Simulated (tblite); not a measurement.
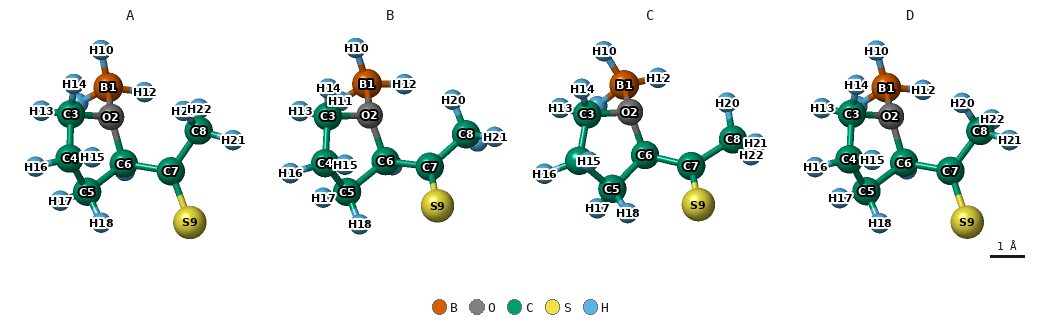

4 geometries from one relaxation of C6H13BOS, in shuffled order. A ball-and-stick model, seen at a tilt.

Method: GFN2-xTB geometry optimisation, gas phase in tblite. 

Question: Order the frames from highest to lowest energy.

Answer: C, B, D, A. They are steps 0, 75, 140, 185, at +51.5 kcal/mol, +1.23 kcal/mol, +0.45 kcal/mol relative to the last. The atom that moves furthest after the best rigid fit is an H atom (1.73 Å). Largest moves by element: H 1.73 Å, S 1.01 Å, C 0.71 Å, B 0.44 Å, O 0.30 Å. Some distances before and after: H–S 2.107 → 2.643 Å, C–S 2.704 → 3.163 Å, C–S 1.456 → 1.624 Å, B–O 1.479 → 1.639 Å. Bond angles that change, for instance: H–B–H 104.3° → 114.0°, O–B–H 113.7° → 104.2°, B–O–C 104.8° → 113.7°. Groups turn about C–C by about 45°, C–C by about 35°, C–C by about 25°. After 185 geometry steps the energy has fallen by 51.5 kcal/mol.

Timing: the GFN2-xTB geometry optimisation behind this (22 atoms in its input) took 1.7 s on one thread of Arm Neoverse V1, with a peak memory of 0.17 GiB. The host was shared with other jobs, which can slow a run.
